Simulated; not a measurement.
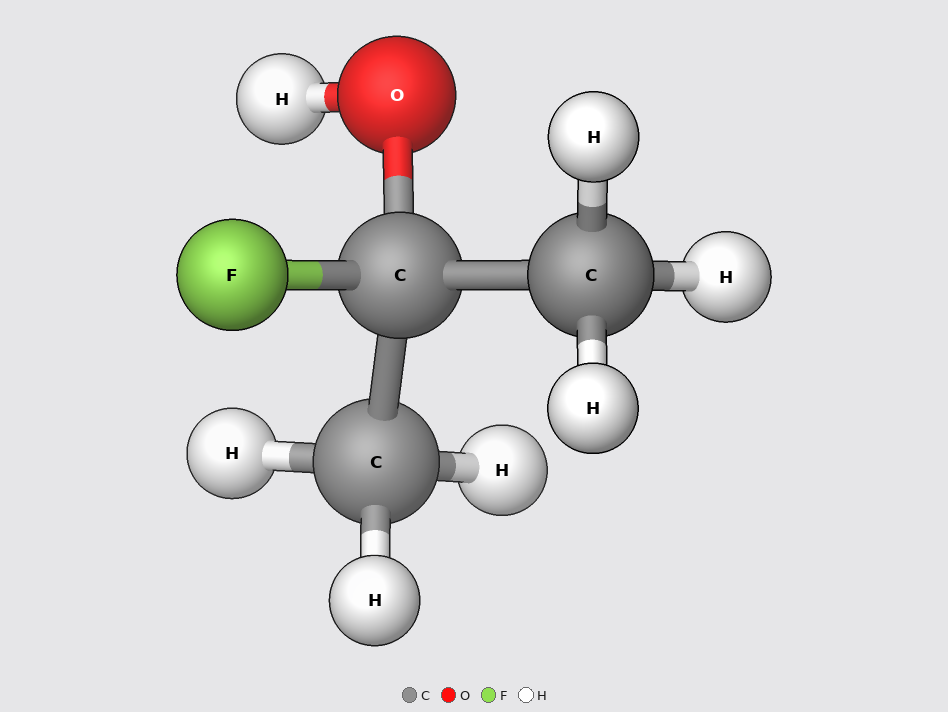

The picture shows the input geometry.

Input:

```yaml
crystal:
  periodic: [false, false, false]
  atoms:
    - {symbol: C, position_ang: [-1.200907, 0.364242, -0.222499]}
    - {symbol: C, position_ang: [0.295589, 0.145414, -0.246605]}
    - {symbol: C, position_ang: [0.855801, -0.456895, 1.016212]}
    - {symbol: O, position_ang: [0.695829, -0.648110, -1.305519]}
    - {symbol: F, position_ang: [0.877236, 1.409424, -0.405985]}
    - {symbol: H, position_ang: [-1.479090, 1.019333, 0.603541]}
    - {symbol: H, position_ang: [-1.522953, 0.835824, -1.154579]}
    - {symbol: H, position_ang: [-1.717212, -0.590059, -0.110966]}
    - {symbol: H, position_ang: [0.634831, 0.186585, 1.867628]}
    - {symbol: H, position_ang: [1.936229, -0.560179, 0.914688]}
    - {symbol: H, position_ang: [0.420482, -1.441937, 1.187152]}
    - {symbol: H, position_ang: [0.281266, -0.318842, -2.109269]}
basis:
  gaussian: {orbitals: "6-31G*"}
hamiltonian: {xc: {name: BLYP}}
md: {timestep: 0.5 fs, n_steps: 20, ensemble: nve, temperature: 1000, initial_velocities: maxwell_boltzmann, seed: 645}
```

It was started with:

```sh
dft run in.yaml --threads 4 --pin off --events-out ev --progress --plain --max-ram 10444MiB
```

What the program printed (its end):

```
mean field -7986.03524006 eV, -293.4813819431 hartree, gradient 1.0e-5 eV, S^2 0.000000; 1 other end points of the search recorded, 0 dependent functions left out
the calculation of the forces begins
reference -7986.03547517 eV, -293.4813905831 hartree; 21, 21 occupied and 68, 68 virtual orbitals, 1076 factors
md step    20: t =    10.00 fs  T =   666.4 K  F+E_penalty+E_count = -7986.03524006 eV  E_kin = 0.861348 eV  conserved = -7985.17389219 eV  (50 SCF iters)
Total energy: -7986.03547517 eV, -293.4813905831 hartree
Atom 0 at    -1.290386     0.351701    -0.185901 Å, force     0.806840     0.086048     1.497328 eV/Å
Atom 1 at     0.264007     0.146152    -0.242685 Å, force     0.576226     0.698676    -0.299661 eV/Å
Atom 2 at     0.827900    -0.490960     1.027030 Å, force    -0.876915     0.647645    -0.230946 eV/Å
Atom 3 at     0.775065    -0.628830    -1.301549 Å, force    -0.848361    -0.526912    -0.215860 eV/Å
Atom 4 at     0.933088     1.448335    -0.459776 Å, force    -1.166413    -0.500757     0.646213 eV/Å
Atom 5 at    -1.439706     1.129970     0.582894 Å, force    -0.108024     0.098096    -0.103620 eV/Å
Atom 6 at    -1.747932     0.701047    -1.081540 Å, force    -0.204641     0.484017    -1.309215 eV/Å
Atom 7 at    -1.897097    -0.510367     0.167606 Å, force     0.662874    -0.148821    -0.167611 eV/Å
Atom 8 at     0.529170    -0.139545     2.011019 Å, force    -0.133735     0.886971     0.121578 eV/Å
Atom 9 at     1.870579    -0.590377     0.947509 Å, force     1.921625     0.325426    -0.044495 eV/Å
Atom 10 at     0.495129    -1.482346     1.003355 Å, force    -0.843371    -2.118031    -0.051293 eV/Å
Atom 11 at     0.208100    -0.470509    -2.093526 Å, force     0.213894     0.067642     0.157584 eV/Å
Dipole moment:    -0.463012    -0.202111     0.016653 e Å
```

Self-consistency was reached.

The run behind this (12 atoms in its input) took 21 s on 4 threads of Arm Neoverse V1. The host was shared, so the time is rough. The program was a development build.
